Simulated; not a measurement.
# Ti2Co: a trial structure relaxed

Where does Ti2Co go from the start given, rutile type (P4_2/mnm, No. 136)?

Computed with an electronic-structure code (DFT PBE, scalar-relativistic, plane waves, PAW, unless a step's input says otherwise).

## 1. Starting point

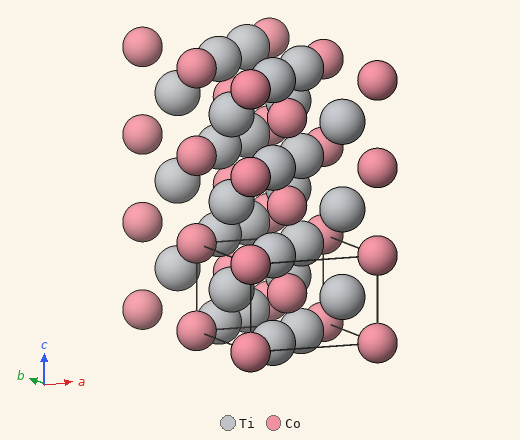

The starting structure, seen slightly off an axis (titanium light grey, cobalt pink). 1×2×3 cells are drawn. Atoms on the faces are drawn again on the opposite ones.

Structure file:

```
CELL_PARAMETERS angstrom
4.96113 0.00000 0.00000
0.00000 4.96113 0.00000
0.00000 0.00000 3.19547
ATOMIC_POSITIONS crystal
Ti 0.30600 0.30600 0.00000
Ti 0.19400 0.80600 0.50000
Ti 0.69400 0.69400 0.00000
Ti 0.80600 0.19400 0.50000
Co 0.00000 0.00000 0.00000
Co 0.50000 0.50000 0.50000
```

## 2. Probe: one point at the start

Contents of input.yaml:

```yaml
crystal:
  lattice:
    - [4.9611271302, 0.0, 0.0]
    - [0.0, 4.9611271302, 0.0]
    - [0.0, 0.0, 3.1954669521]
  atoms:
    - { symbol: Ti, position: [0.306, 0.306, 0.0] }
    - { symbol: Ti, position: [0.194, 0.806, 0.5] }
    - { symbol: Ti, position: [0.694, 0.694, 0.0] }
    - { symbol: Ti, position: [0.806, 0.194, 0.5] }
    - { symbol: Co, position: [0.0, 0.0, 0.0], spin: 3.0 }
    - { symbol: Co, position: [0.5, 0.5, 0.5], spin: 3.0 }
basis:
  ecutwfc: 420
kpoints:
  mp_grid: { grid: [4, 4, 6] }
hamiltonian:
  xc: pbe
scf:
  occupations: { method: gaussian, width: 0.1 }
  lower_state_search: "off"
output:
  forces: true
  stress: true
  eigenvalues: true
  populations: true
magnetization:
  spin_polarized: true
```

Run with:

```sh
> dft run input.yaml --threads 1 --pin off --max-ram 2560MiB --backend cpu --events-out ev --progress --plain --runs-dir out
```

Standard output, cut to the lines that bear on the results:

```text
[...]
SCF converged after 19 iterations
Magnetization: 0.0000 μB (41.0000 up, 41.0000 down)
Absolute magnetization: 0.0000 μB (∫|ρ↑−ρ↓|, with the PAW one-centre terms)
Spin contamination: 0.0000 ħ² per cell (⟨S²⟩ above its minimum at these occupations)
Per-site moments (μB) at R_I (Å): [(5.148924908495029e-6, 0.8657986484137161), (5.148924908456427e-6, 0.8657986484137161), (5.148924908290086e-6, 0.8657986484137159), (5.148924908450101e-6, 0.8657986484137161), (8.263139006599752e-7, 0.8657986484137161), (8.263139007160529e-7, 0.8657986484137159)]
Free energy (F): -20245.458620 eV
[...]
E sigma→0 (E₀):  -20245.434821 eV
Entropy (-TS):   -0.047598 eV (-7.933 meV/atom)
[...]
  atom   4  Ti    -0.99409166     0.99409166     0.00000000
  atom   5  Co     0.00000000    -0.00000000     0.00000000
  atom   6  Co     0.00000000     0.00000000     0.00000000
[...]
--- Stress (GPa, compression-positive) ---
       58.936088       0.000000       0.000000
        0.000000      58.936088       0.000000
        0.000000       0.000000      69.913941
  P = ⅓ Tr σ = 62.5954 GPa (625.954 kbar)
--- Band table (eV; the first three rows and the last of 48) ---
[...]
--- Löwdin populations: 6 sites ---
  site symbol       q [e]    m [muB]
     0     Ti     11.8946     0.0000
     1     Ti     11.8946     0.0000
     2     Ti     11.8946     0.0000
     3     Ti     11.8946     0.0000
     4     Co     16.8928     0.0000
     5     Co     16.8928     0.0000
  spilling = 0.007756 (of n_electrons = 82.000000)
```

It took 36 s on 1 thread of Arm Neoverse V1, shared host; peak memory 0.44 GiB.

Per atom:

| atom | Löwdin electrons |
| --- | --- |
| Ti1 | 11.89 |
| Ti2 | 11.89 |
| Ti3 | 11.89 |
| Ti4 | 11.89 |
| Co5 | 16.89 |
| Co6 | 16.89 |

The Löwdin counts miss 0.64 of the 82 electrons, which the atomic orbitals do not span, so they are no charges.

Read-out: pressure 62.6 GPa, largest force 1.41 eV/Å, gap on this mesh none (metal). With stress or forces this large, a rough relaxation on a coarse mesh goes ahead of the careful one.

[end of part 1 of 4]
